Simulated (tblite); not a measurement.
## Run report: C$_{3}$H$_{6}$CuS$_{2}$ (charge +1), frequency calculation

System: C$_{3}$H$_{6}$CuS$_{2}$, charge +1.
Method: GFN2-xTB harmonic vibrations, gas phase (tblite 0.8.0).

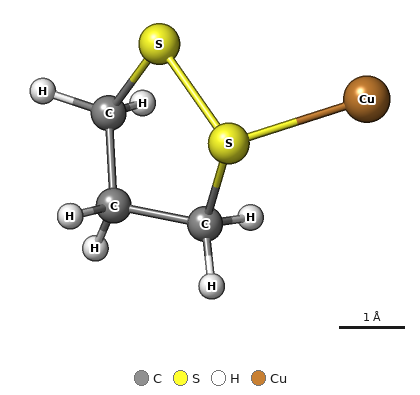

*The structure as given in the input (ball-and-stick view, seen at a tilt). Sticks mark near contacts.*

Bond lengths as drawn: Cu–S 2.28 Å, C–C 1.52 Å, C–H 1.09 Å, C–S 1.84 to 1.85 Å and S–S 2.12 Å.

## Input
```
{"job": {"kind": "ir", "xc": "GFN2-xTB", "basis": "xTB"}, "charge": 1, "multiplicity": 1}
C     -0.004006    -0.455417     0.552466
C      1.260411     0.215317     0.050982
S      0.869358     2.026574     0.021528
S     -1.131333     1.753776    -0.607897
C     -1.147755    -0.067150    -0.365146
H     -0.212475    -0.130197     1.572668
H      0.120450    -1.539215     0.551813
H      2.094481     0.099876     0.739086
H      1.538562    -0.117825    -0.945831
H     -2.117774    -0.312487     0.060597
H     -1.054618    -0.525988    -1.348866
Cu     1.835354     2.937405    -1.826875
```

The first line tells a small driver script what to run in tblite; the rest is the geometry in Å.

Hardware: 1 CPU thread, shared host.

Run as:
```bash
OMP_NUM_THREADS=1 python <driver script> task.json out
```

## What the program printed
```
mode    cm-1     km/mol
  1      29.8      2.96
  2      72.0      3.91
  3     111.2      0.62
  4     214.0      3.74
  5     284.6      2.76
  6     358.6      0.97
  7     444.3      2.50
  8     502.8      2.22
  9     647.2      2.39
 10     676.1      4.82
 11     840.2      5.28
 12     862.4      7.38
 13     951.7      7.84
 14     981.3      2.82
 15    1032.1      1.14
 16    1066.3      1.61
 17    1127.4      0.58
 18    1169.2      6.11
 19    1209.1      5.53
 20    1233.0      6.34
 21    1311.3      0.49
 22    1412.0      7.90
 23    1434.0     16.47
 24    1447.0     10.38
 25    2994.2      1.63
 26    3002.1      0.14
 27    3008.5      3.41
 28    3020.1      5.58
 29    3030.3      4.18
 30    3032.4      2.89
ZPE 224.332  H(298)-E 246.950  G(298)-E 136.217 kJ/mol  S 371.40 J/(mol K)
```

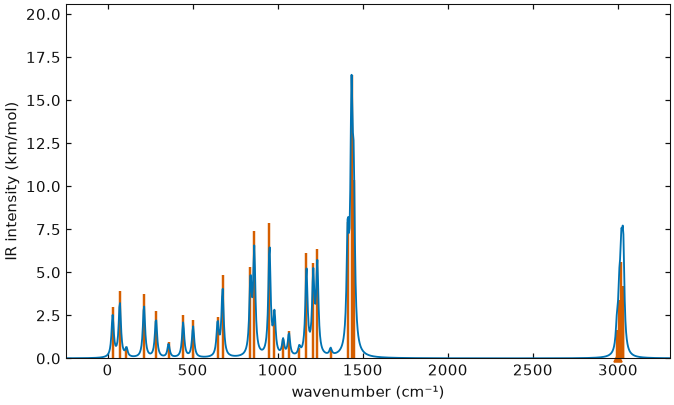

*Harmonic infrared spectrum, unscaled: sticks (degenerate modes added up, dark ones marked on the axis) with a Lorentzian envelope of 16 cm⁻¹ full width, scaled to the tallest stick.*

30 modes from 30 to 3032 cm⁻¹, none imaginary. The strongest line is at 1434 cm⁻¹ (16.5 km/mol).

## Key numbers

| quantity | value |
| --- | --- |
| outcome | converged |
| total energy | −529.0724 eV |
| zero-point energy | 53.6160 kcal/mol |
| wall time | 0.54 s |
| peak memory | 0.6 GiB |

Hardware used: one thread of AMD EPYC 7B13. The machine was shared with other jobs.
